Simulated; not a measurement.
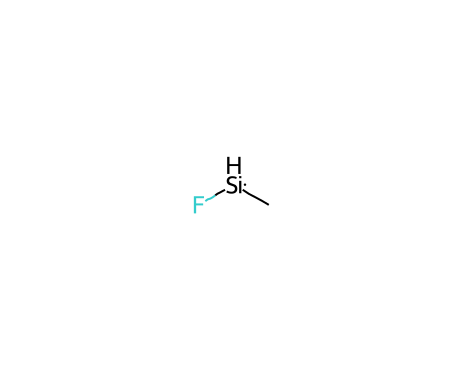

Simulated data, not a measurement (program: the program).

2D structure. State: neutral, doublet.

Transcribe the drawing into SMILES.

Answer. C[SiH]F

Give the formula, hydrogens included.

Answer. CH4FSi.

An optimisation with PBE0-D4/def2-TZVP gave a structure of which point group?

Answer. C1.

Run time: the PBE0-D4/def2-TZVP relaxation behind this (7 atoms in its input) took 28 s of wall time on 2 threads of Arm Neoverse V1. The host was shared, and the program was a development build.
